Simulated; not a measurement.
# The potential across two layers of V₂NO₂ MXene

Two layers of V₂NO₂ MXene between vacuum on both sides (r²SCAN-D4, 24 × 24 k-points in the plane). The curve is the electrostatic potential energy of an electron, averaged over planes parallel to the surface; zero is the Fermi level.

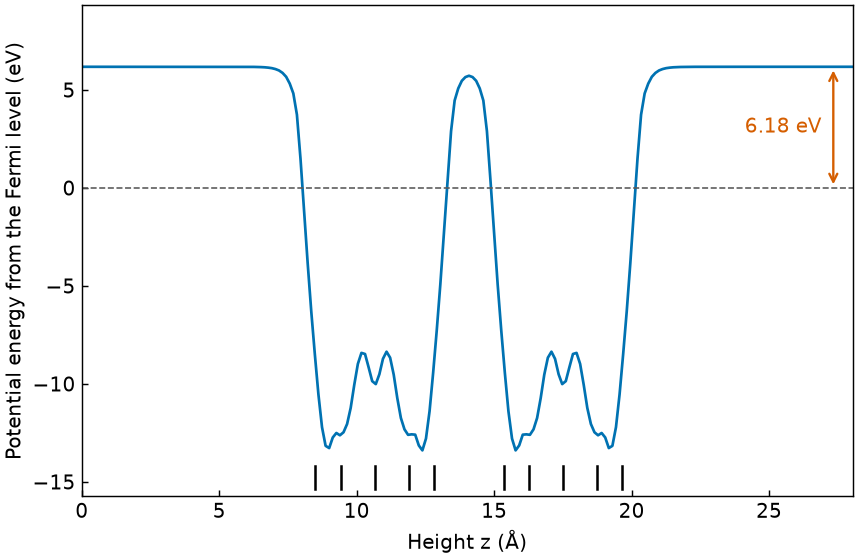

Away from the layers the potential is flat, and its height above the Fermi level is the work function: 6.18 eV on both faces. The ticks at the foot mark the ten atomic layers, 11.2 Å from the first to the last. Near the atoms the curve depends on how their cores are smoothed; only its flat parts count here. The sheet is a model: the run doesn't tell whether it can be made.

Values given without a source come from calculations.

Cost of the run (SCF and DOS, r2SCAN-D4, spin-polarised, V2NO2, 10 atoms, k-mesh 24×24×1, cutoff 500 eV): 3.8 min of wall time on 4 threads of Arm Neoverse V2, shared host.
